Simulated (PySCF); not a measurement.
# Geometry relaxation of NH8F4 (charge +1)

System: NH8F4, charge +1, SMILES [NH4+].F.F.F.F.
Method: PBE0-D3(BJ)/def2-SVPD geometry optimisation, gas phase (PySCF 2.14.0).

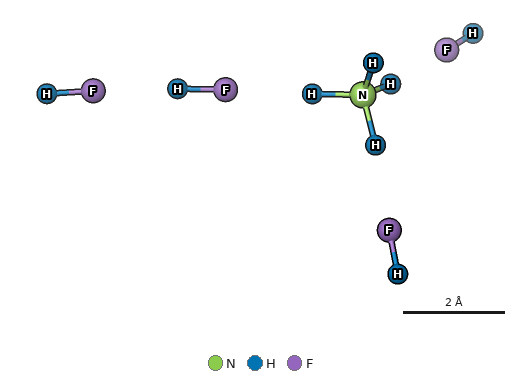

**Figure 1.** The starting structure (ball-and-stick view, seen at a tilt). Bond lengths as drawn: F–H 0.92 to 0.95 Å and H–N 1.02 to 1.07 Å.

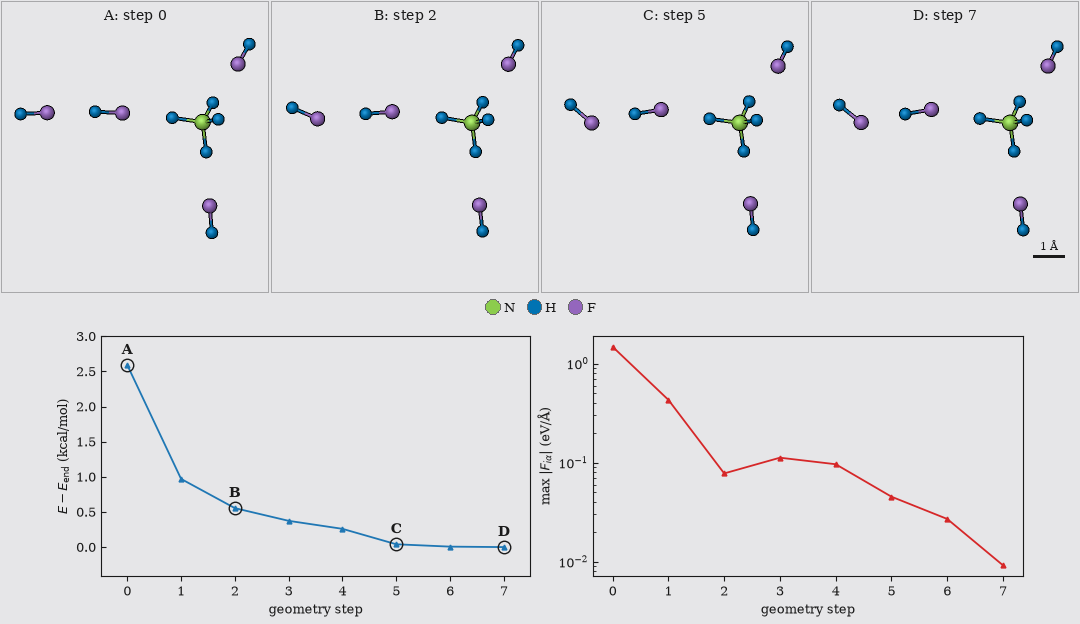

**Figure 2.** Frames of the relaxation (ball-and-stick view, seen at a tilt) above the curves, on which the letters mark them (steps are counted from 0).

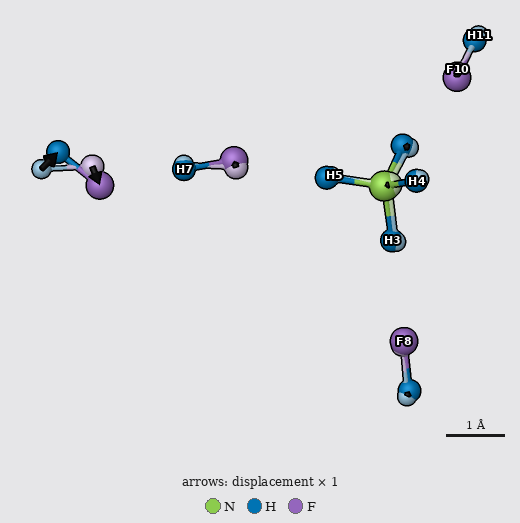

**Figure 3.** Start (faint) and end (solid) with the displacements as black arrows, at true length (ball-and-stick view, seen at a tilt). The two geometries are laid on each other by the best rigid fit. The atom that moves furthest after the best rigid fit is H13 (0.45 Å). By element the largest moves are H 0.45 Å, F 0.36 Å, N 0.09 Å. Among the contacts that change: N1–H3 1.070 → 1.028 Å, F10–H11 0.939 → 0.925 Å, F6–H7 0.955 → 0.944 Å, N1–H5 1.029 → 1.035 Å. Among the angles that change: H2–N1–H4 112.3° → 108.8°, H2–N1–H3 106.6° → 109.9°, H3–N1–H5 107.5° → 109.6°. After 7 geometry steps the energy has fallen by 2.59 kcal/mol. Largest force component: 1.5 eV/Å at the start, 0.0092 eV/Å at the end. (Atoms are counted from 1 in the order of the input.)

The input that produced these results follows, with the program's output.

The input:
```
{"job": {"xc": "PBE0", "basis": "def2-SVPD", "d3": "d3bj", "grid": 2, "kind": "geom", "shake": 0.01}, "charge": 1, "multiplicity": 1, "parts": [{"atoms": "0-4", "charge": 1, "multiplicity": 1}, {"atoms": "5-6", "charge": 0, "multiplicity": 1}, {"atoms": "7-8", "charge": 0, "multiplicity": 1}, {"atoms": "9-10", "charge": 0, "multiplicity": 1}, {"atoms": "11-12", "charge": 0, "multiplicity": 1}]}
N     -0.313480     0.353562    -0.185534
H     -1.029172    -0.385918    -0.135193
H     -0.835714     1.275285    -0.334006
H      0.245781     0.410174     0.668407
H      0.297887     0.208837    -1.000985
F      1.498084     0.091635    -2.244367
H      2.164532     0.070328    -2.927619
F     -1.511501     2.970279    -0.585948
H     -1.903349     3.812664    -0.720179
F     -2.152918    -1.788408     0.285246
H     -2.722800    -2.518537     0.441249
F      3.345846     0.146198    -4.117440
H      3.972769     0.208070    -4.793215
```

The first line tells a small driver script what to run in PySCF; the rest is the geometry in Å.

Launch command:
```bash
OMP_NUM_THREADS=1 python <driver script> task.json out
```

The program's output:
```
step   0  E = -457.98130138  max force = 0.028654
step   1  E = -457.98388367  max force = 0.008346
step   2  E = -457.98454613  max force = 0.001512
step   3  E = -457.98483418  max force = 0.002180
step   4  E = -457.98501571  max force = 0.001873
step   5  E = -457.98536557  max force = 0.000882
step   6  E = -457.98541908  max force = 0.000526
step   7  E = -457.98542956  max force = 0.000178
optimisation converged
```

Trajectory as extended XYZ (Å, eV, eV/Å), 8 frames, from step=0 to step=7:
```
13
Properties=species:S:1:pos:R:3:forces:R:3 step=0 energy=-12462.30598
N    -0.3135    0.3536   -0.1855   -1.1793   1.4734  -0.4617
H    -1.0292   -0.3859   -0.1352    0.2534  -0.1230   0.1976
H    -0.8357    1.2753   -0.3340    0.8299  -1.1203   0.2982
H     0.2458    0.4102    0.6684   -0.1025  -0.1032  -0.0084
H     0.2979    0.2088   -1.0010    0.1827  -0.0932  -0.0509
F     1.4981    0.0916   -2.2444    0.6696  -0.0410  -0.6875
H     2.1645    0.0703   -2.9276   -0.6817   0.0605   0.6851
F    -1.5115    2.9703   -0.5859   -0.2989   0.6393  -0.0996
H    -1.9034    3.8127   -0.7202    0.3263  -0.7218   0.1146
F    -2.1529   -1.7884    0.2853   -0.4755  -0.6025   0.1320
H    -2.7228   -2.5185    0.4412    0.5006   0.6484  -0.1483
F     3.3458    0.1462   -4.1174   -0.0190  -0.0081   0.0308
H     3.9728    0.2081   -4.7932   -0.0057  -0.0085  -0.0019
13
Properties=species:S:1:pos:R:3:forces:R:3 step=1 energy=-12462.37625
N    -0.3308    0.3713   -0.2108    0.2379  -0.4292   0.0923
H    -1.0114   -0.3962   -0.1211   -0.0098   0.0514  -0.0270
H    -0.8094    1.2612   -0.3456   -0.2078   0.3294  -0.0634
H     0.2221    0.4154    0.6501   -0.0197   0.0198  -0.0641
H     0.3048    0.1933   -1.0079   -0.0053   0.0511   0.0263
F     1.4998    0.0100   -2.2548   -0.1375   0.0390   0.1447
H     2.1474    0.2037   -2.8967    0.1670  -0.1023  -0.1904
F    -1.4854    2.9630   -0.5872    0.0566  -0.1180   0.0196
H    -1.9193    3.7686   -0.7079   -0.0375   0.0664  -0.0092
F    -2.1307   -1.7840    0.3121    0.0903   0.1130  -0.0185
H    -2.7261   -2.4844    0.3926   -0.0601  -0.0736   0.0053
F     3.3777    0.3234   -4.1149   -0.0676   0.0961   0.0918
H     3.9231   -0.0013   -4.7863   -0.0066  -0.0431  -0.0072
13
Properties=species:S:1:pos:R:3:forces:R:3 step=2 energy=-12462.39428
N    -0.3300    0.3723   -0.2172   -0.0018   0.0119  -0.0127
H    -1.0089   -0.3966   -0.1348    0.0048   0.0176  -0.0170
H    -0.8204    1.2681   -0.3520    0.0234  -0.0560   0.0032
H     0.2199    0.4184    0.6439   -0.0085   0.0149  -0.0096
H     0.3099    0.2059   -1.0122   -0.0133   0.0245   0.0102
F     1.5027    0.0464   -2.2538   -0.0262   0.0054   0.0226
H     2.1567    0.1412   -2.9165    0.0703  -0.0353  -0.0778
F    -1.4819    2.9512   -0.5846    0.0019  -0.0119   0.0042
H    -1.9149    3.7592   -0.7062    0.0082  -0.0202   0.0029
F    -2.1249   -1.7743    0.3087    0.0037   0.0106  -0.0055
H    -2.7195   -2.4779    0.3906    0.0171   0.0180  -0.0055
F     3.3695    0.3533   -4.1008   -0.0439   0.0535   0.0570
H     3.9008   -0.0094   -4.7657   -0.0356  -0.0331   0.0281
13
Properties=species:S:1:pos:R:3:forces:R:3 step=3 energy=-12462.40211
N    -0.3278    0.3760   -0.2274   -0.0441   0.1121  -0.0435
H    -1.0022   -0.3967   -0.1545    0.0137  -0.0192  -0.0050
H    -0.8272    1.2681   -0.3603    0.0518  -0.0840   0.0127
H     0.2167    0.4254    0.6360    0.0023  -0.0021   0.0168
H     0.3166    0.2238   -1.0201    0.0216  -0.0145  -0.0287
F     1.5177    0.0679   -2.2702   -0.0235  -0.0477   0.0114
H     2.1739    0.0919   -2.9417    0.0112   0.0520  -0.0035
F    -1.4781    2.9369   -0.5806   -0.0194   0.0323  -0.0017
H    -1.9096    3.7459   -0.7042    0.0181  -0.0401   0.0056
F    -2.1178   -1.7608    0.3036   -0.0226  -0.0206  -0.0003
H    -2.7090   -2.4677    0.3868    0.0345   0.0395  -0.0085
F     3.3508    0.3917   -4.0743    0.0054   0.0088  -0.0037
H     3.8584   -0.0274   -4.7261   -0.0490  -0.0165   0.0484
13
Properties=species:S:1:pos:R:3:forces:R:3 step=4 energy=-12462.40705
N    -0.3167    0.3765   -0.2429   -0.0523   0.0963  -0.0205
H    -0.9867   -0.4004   -0.1746    0.0162  -0.0196  -0.0033
H    -0.8220    1.2647   -0.3745    0.0437  -0.0651   0.0067
H     0.2223    0.4279    0.6239    0.0058  -0.0073   0.0099
H     0.3318    0.2308   -1.0336    0.0227  -0.0164  -0.0238
F     1.5181    0.0571   -2.2763    0.0049  -0.0565  -0.0182
H     2.1782    0.0926   -2.9460   -0.0136   0.0661   0.0234
F    -1.4768    2.9298   -0.5773   -0.0134   0.0238  -0.0008
H    -1.9077    3.7384   -0.7034    0.0084  -0.0232   0.0033
F    -2.1134   -1.7507    0.2998   -0.0138  -0.0105  -0.0018
H    -2.7012   -2.4601    0.3832    0.0246   0.0274  -0.0072
F     3.3415    0.4172   -4.0592   -0.0007   0.0007   0.0008
H     3.8265   -0.0471   -4.6974   -0.0325  -0.0158   0.0317
13
Properties=species:S:1:pos:R:3:forces:R:3 step=5 energy=-12462.41657
N    -0.2726    0.3740   -0.2992   -0.0334   0.0237   0.0420
H    -0.9230   -0.4202   -0.2472    0.0051  -0.0104   0.0008
H    -0.7988    1.2474   -0.4293    0.0012   0.0045  -0.0058
H     0.2472    0.4320    0.5789    0.0104  -0.0101  -0.0036
H     0.3927    0.2496   -1.0815    0.0242  -0.0179  -0.0219
F     1.5206   -0.0234   -2.3073    0.0109  -0.0261  -0.0139
H     2.1914    0.1459   -2.9526   -0.0434   0.0256   0.0453
F    -1.4735    2.9088   -0.5650    0.0092  -0.0105   0.0021
H    -1.9053    3.7142   -0.7007   -0.0202   0.0254  -0.0034
F    -2.0960   -1.7089    0.2836    0.0096   0.0164  -0.0051
H    -2.6688   -2.4294    0.3676   -0.0037  -0.0092  -0.0041
F     3.3095    0.4962   -4.0100   -0.0007  -0.0149  -0.0035
H     3.7007   -0.1195   -4.5814    0.0307   0.0033  -0.0289
13
Properties=species:S:1:pos:R:3:forces:R:3 step=6 energy=-12462.41803
N    -0.2787    0.3732   -0.2876   -0.0073  -0.0066   0.0270
H    -0.9331   -0.4178   -0.2307    0.0036   0.0008   0.0001
H    -0.7992    1.2494   -0.4191   -0.0068   0.0140  -0.0047
H     0.2461    0.4294    0.5878    0.0040  -0.0034  -0.0064
H     0.3832    0.2409   -1.0723    0.0064  -0.0024  -0.0021
F     1.5138   -0.0238   -2.2972    0.0253  -0.0023  -0.0258
H     2.1812    0.1537   -2.9415   -0.0228  -0.0244   0.0161
F    -1.4748    2.9165   -0.5677    0.0055  -0.0059   0.0007
H    -1.9093    3.7212   -0.7014   -0.0115   0.0105  -0.0008
F    -2.0994   -1.7155    0.2857    0.0062   0.0122  -0.0040
H    -2.6737   -2.4351    0.3689   -0.0001  -0.0047  -0.0047
F     3.3166    0.4740   -4.0221   -0.0047   0.0228   0.0079
H     3.7349   -0.1040   -4.6131    0.0022  -0.0105  -0.0033
13
Properties=species:S:1:pos:R:3:forces:R:3 step=7 energy=-12462.41832
N    -0.2775    0.3735   -0.2864    0.0033   0.0031   0.0034
H    -0.9313   -0.4179   -0.2298    0.0004   0.0007   0.0013
H    -0.7984    1.2498   -0.4186    0.0000   0.0029   0.0006
H     0.2478    0.4296    0.5886    0.0028   0.0002   0.0005
H     0.3848    0.2410   -1.0711   -0.0012  -0.0013   0.0024
F     1.5144   -0.0300   -2.2991    0.0051  -0.0090  -0.0068
H     2.1809    0.1494   -2.9431   -0.0044  -0.0092   0.0021
F    -1.4745    2.9175   -0.5677    0.0010   0.0019  -0.0007
H    -1.9119    3.7208   -0.7010   -0.0064   0.0012   0.0007
F    -2.0984   -1.7118    0.2839   -0.0004   0.0039  -0.0022
H    -2.6705   -2.4334    0.3662    0.0040   0.0006  -0.0054
F     3.3166    0.4805   -4.0216   -0.0063   0.0023   0.0039
H     3.7301   -0.1062   -4.6078    0.0021   0.0026   0.0004
```

Key numbers:

| quantity | value |
| --- | --- |
| outcome | converged |
| total energy | −457.985430 hartree |
| point group | C1 |
| hardware | 1 CPU thread, shared host |
| wall time | 2.3 min |
| peak memory | 0.79 GiB |

Hardware used: one thread of Arm Neoverse N1. The machine was shared with other jobs.
